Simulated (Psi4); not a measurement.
## P2H4: geometry relaxation (part 1 of 2)

- system: P2H4
- method: TPSS/6-311G**, RKS (Psi4 1.11)

The geometry comes from this level: GFN2-xTB (4 decimals).

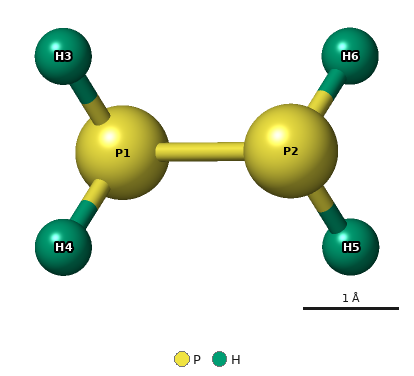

**Figure 1.** The starting structure (ball-and-stick view, seen at a tilt; atoms are numbered from 1 in the order of the input). Bond lengths as drawn: H–P 1.40 Å and P–P 2.15 Å.

Input file (h4p2_ase.py)
```python
import numpy as np
from ase.calculators.psi4 import Psi4
from ase.io import read
from ase.optimize import BFGS

atoms = read('h4p2.sdf')
calc = Psi4(atoms=atoms, method='tpss', basis='6-311G**', memory='1600MB', num_threads=1, charge=0, multiplicity=1, label='calc')
atoms.calc = calc

opt = BFGS(atoms)
done = opt.run(fmax=0.02, steps=40)
print('converged:', done)
for s, p in zip(atoms.symbols, atoms.positions):
    print(f'{s:2s} {p[0]:12.6f} {p[1]:12.6f} {p[2]:12.6f}')
```

File h4p2.sdf
```

     RDKit          3D

  6  5  0  0  0  0  0  0  0  0999 V2000
   -0.2831   -0.1749   -1.0253 P   0  0  0  0  0  5  0  0  0  0  0  0
    0.2836    0.1730    1.0229 P   0  0  0  0  0  5  0  0  0  0  0  0
   -1.6380    0.0643   -0.7862 H   0  0  0  0  0  0  0  0  0  0  0  0
   -0.4417   -1.5496   -0.8459 H   0  0  0  0  0  0  0  0  0  0  0  0
    1.6393   -0.0621    0.7896 H   0  0  0  0  0  0  0  0  0  0  0  0
    0.4401    1.5493    0.8448 H   0  0  0  0  0  0  0  0  0  0  0  0
  2  1  3  0
  3  1  1  0
  4  1  1  0
  5  2  1  0
  6  2  1  0
M  END
$$$$
```

Run on 1 thread of Intel Xeon (Granite Rapids), 64 GiB of memory available, shared host.

Launch command:
```bash
python h4p2_ase.py
```

What the program printed
```
gradient() will perform analytic gradient computation.

   => Loading Basis Set <=

    Name: 6-311G**
    Role: ORBITAL
    Keyword: BASIS

         ---------------------------------------------------------
                                   SCF
                              RKS Reference
                        1 Threads,   1525 MiB Core
         ---------------------------------------------------------

  ==> Geometry <==

    Molecular point group: c1
    Full point group: C1

    Geometry (in Angstrom), charge = 0, multiplicity = 1:

       Center              X                  Y                   Z               Mass
    ------------   -----------------  -----------------  -----------------  -----------------
         P           -0.307635303997    -0.190197023773    -1.076188548764    30.973761998420
         P            0.307700578766     0.190112282086     1.076195615076    30.973761998420
         H           -1.688560738974     0.057026321456    -0.821176592787     1.007825032230
         H           -0.465012107420    -1.593798583599    -0.880561061901     1.007825032230
         H            1.689185124181    -0.054527063114     0.821665635393     1.007825032230
         H            0.462381614894     1.593903714676     0.879854848394     1.007825032230

  Running in c1 symmetry.

  Rotational constants: A =      2.14080  B =      0.18768  C =      0.18634 [cm^-1]
  Rotational constants: A =  64179.50258  B =   5626.38497  C =   5586.37940 [MHz]
  Nuclear repulsion =   87.349221305328868

  Charge       = 0
  Multiplicity = 1
  Electrons    = 34
  Nalpha       = 17
  Nbeta        = 17

  ==> Algorithm <==

  SCF Algorithm Type is DF.
  DIIS enabled.
  MOM disabled.
  Fractional occupation disabled.
  Guess Type is SAD.
  Energy threshold   = 1.00e-08
  Density threshold  = 1.00e-08
  Integral threshold = 1.00e-12

  ==> Primary Basis <==

  Basis Set: 6-311G**
    Blend: 6-311G**
    Number of shells: 40
    Number of basis functions: 76
    Number of Cartesian functions: 78
    Spherical Harmonics?: true
    Max angular momentum: 2

  ==> DFT Potential <==

   => LibXC <=

    Version 7.1.2

   => Composite Functional: TPSS <=

    TPSS Meta-GGA XC Functional

    Deriv               =              1
    GGA                 =           TRUE
    Meta                =           TRUE

    Exchange Hybrid     =          FALSE
    MP2 Hybrid          =          FALSE

   => Exchange Functionals <=

    1.0000   XC_MGGA_X_TPSS

   => Correlation Functionals <=

    1.0000   XC_MGGA_C_TPSS

   => LibXC Density Thresholds  <==

    XC_MGGA_C_TPSS:  1.00E-15
    XC_MGGA_X_TPSS:  1.00E-15

   => Molecular Quadrature <=

    Radial Scheme          =       TREUTLER
    Pruning Scheme         =           NONE
    Nuclear Scheme         =       TREUTLER

    Blocking Scheme        =         OCTREE
    BS radius alpha        =              1
    Pruning alpha          =              1
    Radial Points          =             75
    Spherical Points       =            302
    Total Points           =         130717
    Total Blocks           =           1041
    Max Points             =            256
    Max Functions          =             70
    Weights Tolerance      =       1.00E-15

   => Loading Basis Set <=

    Name: (6-311G** AUX)
    Role: JKFIT
    Keyword: DF_BASIS_SCF

  ==> Integral Setup <==

  DFHelper Memory: AOs need 0.017 GiB; user supplied 0.583 GiB.
  SCF_SUBTYPE=INCORE selected. In-core MEM_DF algorithm will be used.
  Using in-core AOs.

  ==> MemDFJK: Density-Fitted J/K Matrices <==

    J tasked:                   Yes
    K tasked:                    No
    wK tasked:                   No
    Memory [MiB]:               597
    Algorithm:                 Core
    Schwarz Cutoff:           1E-12
    Mask sparsity (%):       2.4238
    Fitting Condition:        1E-10

   => Auxiliary Basis Set <=

  Basis Set: (6-311G** AUX)
    Blend: CC-PVTZ-JKFIT
    Number of shells: 114
    Number of basis functions: 362
    Number of Cartesian functions: 430
    Spherical Harmonics?: true
    Max angular momentum: 4

  Cached 100.0% of DFT collocation blocks in 0.534 [GiB].

  Minimum eigenvalue in the overlap matrix is 1.2137756501E-02.
  Reciprocal condition number of the overlap matrix is 2.4296940016E-03.
    Using symmetric orthogonalization.

  ==> Pre-Iterations <==

  SCF Guess: Superposition of Atomic Densities via on-the-fly atomic UHF (no occupation information).

   -------------------------
    Irrep   Nso     Nmo
   -------------------------
     A         76      76
   -------------------------
    Total      76      76
   -------------------------

  ==> Iterations <==

                           Total Energy        Delta E     RMS |[F,P]|

   @DF-RKS iter SAD:  -684.79940048837148   -6.84799e+02   0.00000e+00
   @DF-RKS iter   1:  -685.05861166194984   -2.59211e-01   7.86069e-03 DIIS/ADIIS
   @DF-RKS iter   2:  -685.06471070795919   -6.09905e-03   6.55279e-03 DIIS/ADIIS
   @DF-RKS iter   3:  -685.15925821595056   -9.45475e-02   9.08832e-04 DIIS/ADIIS
   @DF-RKS iter   4:  -685.16284015857252   -3.58194e-03   1.16317e-04 DIIS/ADIIS
   @DF-RKS iter   5:  -685.16289195898401   -5.18004e-05   2.67586e-05 DIIS
   @DF-RKS iter   6:  -685.16289488669861   -2.92771e-06   3.47712e-06 DIIS
   @DF-RKS iter   7:  -685.16289492442775   -3.77291e-08   9.16982e-07 DIIS
   @DF-RKS iter   8:  -685.16289492782346   -3.39571e-09   9.27003e-08 DIIS
   @DF-RKS iter   9:  -685.16289492781380    9.66338e-12   1.03031e-07 DIIS
   @DF-RKS iter  10:  -685.16289492785586   -4.20641e-11   1.91409e-09 DIIS
  Energy and wave function converged.

  ==> Post-Iterations <==

   Electrons on quadrature grid:
      Ntotal   =   34.0000132217 ; deviation = 1.322e-05

    Orbital Energies [Eh]
    ---------------------

    Doubly Occupied:

       1A    -76.589248     2A    -76.589244     3A     -6.375251
       4A     -6.375248     5A     -4.553540     6A     -4.553334
       7A     -4.553067     8A     -4.553047     9A     -4.548551
      10A     -4.548527    11A     -0.637569    12A     -0.549703
      13A     -0.383766    14A     -0.342599    15A     -0.319130
      16A     -0.298101    17A     -0.221849

    Virtual:

      18A     -0.044082    19A     -0.009276    20A     -0.006137
      21A      0.002665    22A      0.053493    23A      0.115441
      24A      0.128451    25A      0.143253    26A      0.157992
      27A      0.174180    28A      0.197763    29A      0.317827
      30A      0.323397    31A      0.326642    32A      0.377237
      33A      0.506431    34A      0.517705    35A      0.540057
      36A      0.562322    37A      0.580477    38A      0.665529
      39A      0.679501    40A      0.688408    41A      0.705643
      42A      0.838746    43A      0.871169    44A      0.936583
      45A      1.294237    46A      1.297811    47A      1.349918
      48A      1.381262    49A      1.382496    50A      1.387358
      51A      1.405814    52A      1.454874    53A      1.466582
      54A      1.591928    55A      1.622741    56A      1.626098
      57A      1.706377    58A      1.852021    59A      1.951526
      60A      1.986603    61A      2.077312    62A      2.099017
      63A      2.568372    64A      2.619690    65A      2.637561
      66A      2.657351    67A      6.808583    68A      6.849280
      69A     13.680676    70A     13.683339    71A     13.743000
      72A     13.747482    73A     13.767141    74A     13.776813
      75A    163.003340    76A    163.051666

    Final Occupation by Irrep:
              A
    DOCC [    17 ]
    NA   [    17 ]
    NB   [    17 ]

  @DF-RKS Final Energy:  -685.16289492785586

   => Energetics <=

    Nuclear Repulsion Energy =             87.3492213053288680
    One-Electron Energy =               -1120.3467847995416378
    Two-Electron Energy =                 395.8415530778065659
    DFT Exchange-Correlation Energy =     -48.0068845114497194
    Empirical Dispersion Energy =           0.0000000000000000
    VV10 Nonlocal Energy =                  0.0000000000000000
    Total Energy =                       -685.1628949278558594

Computation Completed

Properties will be evaluated at   0.000000,   0.000000,   0.000000 [a0]

Properties computed using the SCF density matrix

 Multipole Moments:

 ------------------------------------------------------------------------------------
     Multipole            Electronic (a.u.)      Nuclear  (a.u.)        Total (a.u.)
 ------------------------------------------------------------------------------------

 L = 1.  Multiply by 2.5417464519 to convert [e a0] to [Debye]
 Dipole X            :          0.0017919           -0.0019407           -0.0001488
 Dipole Y            :         -0.0023431            0.0025195            0.0001764
 Dipole Z            :          0.0002495           -0.0002101            0.0000394
 Magnitude           :                                                    0.0002342

 ------------------------------------------------------------------------------------

	total time  =          5 seconds =       0.08 minutes

         ------------------------------------------------------------
                                   SCF GRAD
         ------------------------------------------------------------

  ==> Geometry <==

    Molecular point group: c1
    Full point group: C1

    Geometry (in Angstrom), charge = 0, multiplicity = 1:

       Center              X                  Y                   Z               Mass
    ------------   -----------------  -----------------  -----------------  -----------------
         P           -0.307635303997    -0.190197023773    -1.076188548764    30.973761998420
         P            0.307700578766     0.190112282086     1.076195615076    30.973761998420
         H           -1.688560738974     0.057026321456    -0.821176592787     1.007825032230
         H           -0.465012107420    -1.593798583599    -0.880561061901     1.007825032230
         H            1.689185124181    -0.054527063114     0.821665635393     1.007825032230
         H            0.462381614894     1.593903714676     0.879854848394     1.007825032230

  Nuclear repulsion =   87.349221305328868

  ==> Basis Set <==

  Basis Set: 6-311G**
    Blend: 6-311G**
    Number of shells: 40
    Number of basis functions: 76
    Number of Cartesian functions: 78
    Spherical Harmonics?: true
    Max angular momentum: 2

  ==> DFJKGrad: Density-Fitted SCF Gradients <==

    Gradient:                    1
    J tasked:                  Yes
    K tasked:                   No
    wK tasked:                  No
    Integrals threads:           1
    Memory [MiB]:             1144
    Schwarz Cutoff:          1E-12
    Fitting Condition:       1E-10

   => Auxiliary Basis Set <=

  Basis Set: (6-311G** AUX)
    Blend: CC-PVTZ-JKFIT
    Number of shells: 114
    Number of basis functions: 362
    Number of Cartesian functions: 430
    Spherical Harmonics?: true
    Max angular momentum: 4

  ==> DFT Potential <==

   => LibXC <=

    Version 7.1.2

   => Composite Functional: TPSS <=

    TPSS Meta-GGA XC Functional

    Deriv               =              1
    GGA                 =           TRUE
    Meta                =           TRUE

    Exchange Hybrid     =          FALSE
    MP2 Hybrid          =          FALSE

   => Exchange Functionals <=

    1.0000   XC_MGGA_X_TPSS

   => Correlation Functionals <=

    1.0000   XC_MGGA_C_TPSS

   => LibXC Density Thresholds  <==

    XC_MGGA_C_TPSS:  1.00E-15
    XC_MGGA_X_TPSS:  1.00E-15

   => Molecular Quadrature <=

    Radial Scheme          =       TREUTLER
    Pruning Scheme         =           NONE
    Nuclear Scheme         =       TREUTLER

    Blocking Scheme        =         OCTREE
    BS radius alpha        =              1
    Pruning alpha          =              1
    Radial Points          =             75
    Spherical Points       =            302
    Total Points           =         130717
    Total Blocks           =           1041
    Max Points             =            256
    Max Functions          =             70
    Weights Tolerance      =       1.00E-15

  -Total Gradient:
     Atom            X                  Y                   Z
    ------   -----------------  -----------------  -----------------
       1        0.000072105998     0.000056175152    -0.000018648406
       2       -0.000072345524    -0.000052687485     0.000027327963
       3       -0.000033955736    -0.000016111428     0.000022877161
       4       -0.000031022120    -0.000035012978    -0.000001750959
       5        0.000041270147     0.000019404730    -0.000003183403
       6        0.000023952752     0.000028235135    -0.000026605055

	total time  =          1 seconds =       0.02 minutes
```

Time and hardware: the Psi4 run behind this (6 atoms in its input) took 81 s (wall time) on one thread of Intel Xeon 6975P-C (Granite Rapids). The machine was shared, so the time is rough.
